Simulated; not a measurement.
# The F-CC-F chair bilayer (AA) between two gates, part 3 of 3

How do the bands of the F-CC-F chair bilayer (AA) follow a displacement field between two gates?

Plane-wave DFT, PBE-D3(BJ), built-in PAW.

So far, gap on the k-mesh (eV): step 2 (relaxation) 3.09; step 4 (gated layer, displacement field 0.543 V/nm) 3.01; step 5 (gated layer, displacement field 1.09 V/nm) 2.90; step 6 (gated layer, displacement field 2.17 V/nm) 2.65; step 7 (gated layer, displacement field 4.34 V/nm) 2.12.

## (8) The series together

This step: plane-wave DFT, PBE-D3(BJ), built-in PAW; response to a displacement field between two gates.

The potential behind each gate is read from every run and counted from the uncharged case.

This step gave:

| Property | Result |
| --- | --- |
| electrostatic distance between the gates | 11.28 Å |
| geometric distance between the gates | 18.17 Å |

Electron's potential behind the upper gate less behind the lower, less the value without field. Step of the electron's potential energy between the gates against displacement field D/eps0:

```tsv
displacement field D/eps0 (V/nm)	step of the electron's potential energy between the gates (eV)
0.00	0
0.54	0.613
1.09	1.23
2.17	2.45
4.34	4.90
```

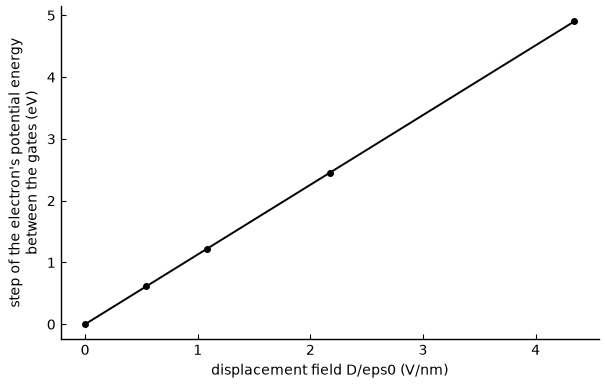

Step of the electron's potential energy between the gates against displacement field D/eps0.

The smaller of the gaps on the path and on the k-mesh, counted as 0 under 0.03 eV. Gap against displacement field D/eps0:

```tsv
displacement field D/eps0 (V/nm)	gap (eV)
0.00	3.09
0.54	3.01
1.09	2.90
2.17	2.65
4.34	2.12
```

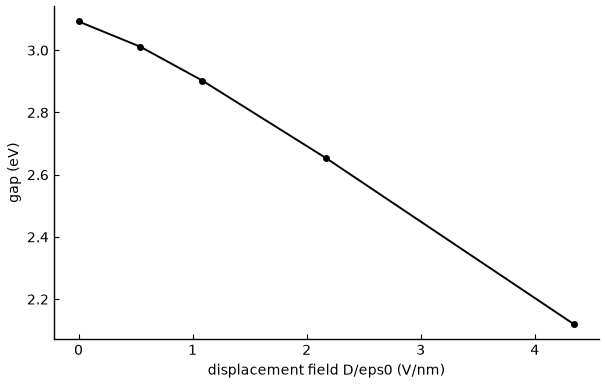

Gap, plotted against displacement field D/eps0.

By hand: 4.34 V/nm over the 18.17 Å between the sheets would give 7.89 V in vacuum; the run has 4.90 V, as over 11.28 Å.

## (9) Varying the input

This step: plane-wave DFT, PBE-D3(BJ), built-in PAW.

An input spoilt on purpose, to show how the run answers: it repeats the earlier run at 0.543 V/nm with kpoints.mp_grid.kspacing to 0.3, and scf.max_iter set to 60.

input.yaml reads:

```yaml
crystal:
  lattice:
    - [2.5978512806, 0.0, 0.0]
    - [-1.2989256403, 2.2498052042, 0.0]
    - [0.0, 0.0, 48.1736483173]
  atoms:
    - { symbol: F, position: [0.6666666667, 0.3333333333, 0.4047856179] }
    - { symbol: C, position: [0.6666666667, 0.3333333333, 0.4332542993] }
    - { symbol: C, position: [0.3333333333, 0.6666666667, 0.443470642] }
    - { symbol: F, position: [0.3333333333, 0.6666666667, 0.4719329847] }
    - { symbol: F, position: [0.6666666667, 0.3333333333, 0.5280670153] }
    - { symbol: C, position: [0.6666666667, 0.3333333333, 0.556529358] }
    - { symbol: C, position: [0.3333333333, 0.6666666667, 0.5667457007] }
    - { symbol: F, position: [0.3333333333, 0.6666666667, 0.5952143821] }
  periodic: [true, true, false]
  symmetry: { detect: true }
kpoints:
  mp_grid: { grid: [36, 36, 1], kspacing: 0.3 }
  band_path:
    path: [[0, 0, 0], [0.5, 0, 0], [0.33333333, 0.33333333, 0], [0, 0, 0]]
    npoints: 16
hamiltonian:
  xc: pbe
  dispersion: d3bj
scf:
  occupations: { method: fermi_dirac, width: 0.02585 }
  convergence: { dr2_threshold: 1.0e-10 }
  max_iter: 60
output:
  forces: true
  eigenvalues: true
  write_potential: true
  write_density: true
  volumetric_format: npy
external_charges:
  - { charge: 0, barrier: 10, axis: 3, height: 31.674, sigma: 0.25 }
  - { charge: -0.001753, axis: 3, height: 33.174, sigma: 0.5 }
  - { charge: 0, barrier: 10, axis: 3, height: 16.5, sigma: 0.25 }
  - { charge: 0.001753, axis: 3, height: 15.0, sigma: 0.5 }
```

Command:

```console
dft run input.yaml --threads 4 --pin off --max-ram 6144MiB --backend cpu --events-out ev --progress --plain --runs-dir out
```

Numbers of over 12 decimals in the logs are rounded to 6 here.

Log:

```text
Error: invalid value for `kpoints.mp_grid.kspacing`: mutually exclusive with `grid` — set one or the other
```

It took 0.03 s on 4 threads of Arm Neoverse V1, shared host; peak memory 0.07 GiB.

The program refused the input before any cycle.

The program's message: “Error: invalid value for `kpoints.mp_grid.kspacing`: mutually exclusive with `grid` — set one or the other”

The fault put into the input: a mesh and a spacing both set.

## (10) A changed input

Another changed input: it repeats the earlier run at 0.543 V/nm with scf.initial_density.chi_scale to 0.3 and basis.ecutwfc to 250 eV.

Edit input.yaml of step 9 so:

```diff
@@ -17,3 +17,3 @@
 kpoints:
-  mp_grid: { grid: [36, 36, 1], kspacing: 0.3 }
+  mp_grid: { grid: [36, 36, 1] }
   band_path:
@@ -27,3 +27,3 @@
   convergence: { dr2_threshold: 1.0e-10 }
-  max_iter: 60
+  initial_density: { chi_scale: 0.3 }
 output:
@@ -39 +39,3 @@
   - { charge: 0.001753, axis: 3, height: 15.0, sigma: 0.5 }
+basis:
+  ecutwfc: "250 eV"
```

Log:

```text
Warning: basis.ecutwfc = 250 eV is below the records' recommended 420 eV, and the density's cutoff is lower with it unless basis.ecutrho_ratio is high enough to keep the records' density cutoff: compare with a run at a higher cutoff
[...]
Crystal: 8 atoms, lattice volume = 281.559 Å³
Basis set: ecut = 250 eV, 2567 PW (Γ), exchange–correlation on 30×30×500 points (8 copies of the dense FFT grid, shifted against one another)
Bands: 30, of which v1, the nominal top of the filled ones, is band 22 counted from 1 (21 counted from 0)
Symmetry: 6 space group operations
k-points: 127 of 1296 (time reversal used)
[...]
SCF iter   1: F=—  HF=-4369.117805 eV  |F-HF|=—  |Δ(HF+E_count)|=         —  Δρ=4.90e-1  dr2=1.31e3  ethr=3.10e-3  ⟨swp⟩=21.9  Hψ=50805  notcnv=0  defer=1
[...]
SCF iter  26: F=-4219.659331 eV  HF=-4219.659331 eV  |F-HF|=9.03e-10  |Δ(HF+E_count)|=   2.81e-9  Δρ=1.36e-7  dr2=2.18e-11  ethr=1.00e-12  ⟨swp⟩=42.5  Hψ=67161  notcnv=0
SCF 1 converged in 26 iterations: F = -4219.659331 eV  dr2 = 2.18e-11
[...]
SCF converged after 26 iterations
Free energy (F): -4219.659331 eV
[...]
Internal energy: -4219.659331 eV  (E = F + TS)
E sigma→0 (E₀):  -4219.659331 eV
Fermi energy:    -6.568584 eV
[...]
--- Forces (eV/Å), atoms and charges each counted from 1 ---
  atom   1  F     -0.00000000     0.00000000    -1.17430336
  atom   2  C      0.00000000    -0.00000000     0.69783788
  atom   3  C      0.00000000     0.00000000    -0.67973394
  atom   4  F      0.00000000    -0.00000000     1.12324232
  atom   5  F     -0.00000000     0.00000000    -1.15814674
  atom   6  C      0.00000000    -0.00000000     0.71459159
  atom   7  C      0.00000000     0.00000000    -0.66271508
  atom   8  F      0.00000000    -0.00000000     1.13937435
  external charge   1     0.00000000     0.00000000     0.00298743
  external charge   2     0.00000000     0.00000000    -0.00010605
  external charge   3     0.00000000     0.00000000    -0.00301954
  external charge   4     0.00000000     0.00000000    -0.00001018
  max |Σ_I F_I| component, the external charges' with the atoms': 1.31e-6 eV/Å
--- Band table (eV; the first three rows and the last of 127) ---
  k-point 0: bands = [... 18 lower, -8.2615, -8.2615, -8.1126, -8.1126, -5.0479, -4.7729, -0.5957, -0.5957, ... 4 higher]
  k-point 1: bands = [... 18 lower, -8.3287, -8.2863, -8.1835, -8.1409, -5.0040, -4.7255, -0.5903, -0.5444, ... 4 higher]
  k-point 2: bands = [... 18 lower, -8.4755, -8.3366, -8.3325, -8.1920, -4.8718, -4.5893, -0.5613, -0.4240, ... 4 higher]
  k-point 126: bands = [... 18 lower, -11.7096, -11.6715, -11.1726, -11.0131, 0.8078, 0.8137, 0.9438, 0.9682, ... 4 higher]
```

Wall time 92 s (4 threads); peak memory 0.63 GiB; 6.1 min of CPU time.

```tsv
quantity	this run	earlier run	difference
gap along the path (eV)	3.065	3.011	0.054
smallest direct gap along the path (eV)	3.065	3.011	0.054
gap on the k-mesh (eV)	3.065	3.011	0.054
potential beyond the upper barrier and gate, less the barrier, from the Fermi level (eV)	6.792	6.411	0.38
```

What moves beyond 0.01 in its unit (for the dipole 0.5 % and 5e-5 e·Å): potential beyond the upper barrier and gate, less the barrier, from the Fermi level (+0.38 eV), gap along the path (+0.0535 eV), smallest direct gap along the path (+0.0535 eV) and gap on the k-mesh (+0.0535 eV).

The change shows in the results, which are not taken further.

## (11) Results

```json
{
 "gap with uncharged gates": "3.09 eV",
 "electrostatic distance between the gates": "11.3 Å",
 "geometric distance between the gates": "18.2 Å",
 "gap at 4.34 V/nm": "2.12 eV"
}
```

The gap goes from 3.09 to 2.12 eV at 4.3 V/nm. The layers screen the field: the voltage is that of a vacuum gap 6.9 Å narrower than the real distance. The gates are charged sheets behind model barriers, not atoms. Gaps are the smaller of those on the path and on the mesh; band edges between these points would make them smaller still.

[Logs are printed without paths, hosts, clocks, repeated set-up lines and the standing remarks that a program may print on its own settings, such as how far it seeks lower states.]

[Hosts, paths, dates, database ids (printed as entryN), source tags and the programs' standing remarks are cut or masked in the printed files.]

[Maps of the electrostatic potential energy from the program leave out the sawtooth potential of an applied field or a dipole correction, so their vacuum need not be flat; planar profiles and work functions include it.]
